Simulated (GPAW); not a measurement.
# Deformation density of Mn₃GaC

Mn₃GaC in the cubic space group Pm3̄m, with a = 3.819 Å. The map shows the electron density less that of free, spherical, neutral atoms set at the same places, in a plane through a Mn atom and its nearest C neighbour. It comes from a density by PBE in GPAW (a 550 eV cutoff and 6 × 6 × 6 k-points). The cell and the atoms were relaxed with PBE first. The run is spin-polarised and started ferromagnetic. Red marks more electrons than in the free atoms, blue fewer; grey discs hide the 0.65 Å about each nucleus in or near the plane.

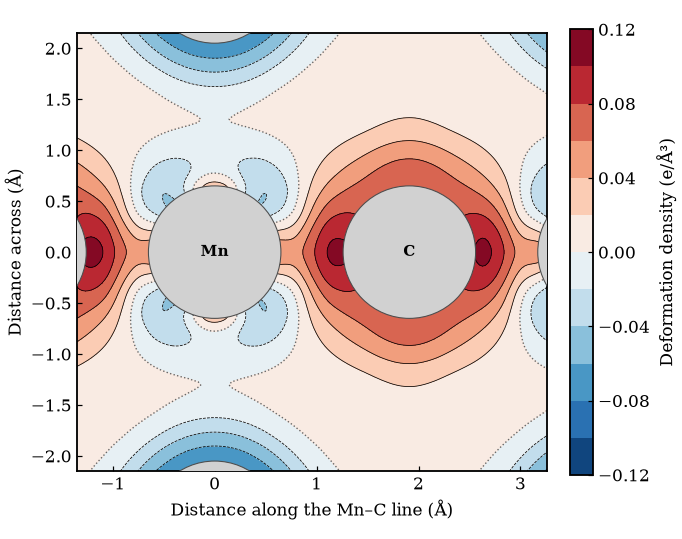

Mn and C are 1.91 Å apart. Along the line between them the deformation density peaks 0.73 Å from C, at 0.116 e/Å³; halfway it is 0.078 e/Å³. Counted over the region closer to an atom than to any other, the charges are C −0.40 e, Mn +0.05 e and Ga +0.26 e (positive where electrons were lost). In the whole cell, more than half an ångström from the nuclei, the deformation density runs from −0.082 to 0.153 e/Å³.

Values given without a source come from calculations.

The run (GPAW, SCF and density, PBE, spin-polarised, Mn3GaC, 5 atoms, k-mesh 6×6×6, cutoff 550 eV) took 30 s on 4 MPI ranks of Arm Neoverse V1, shared host.
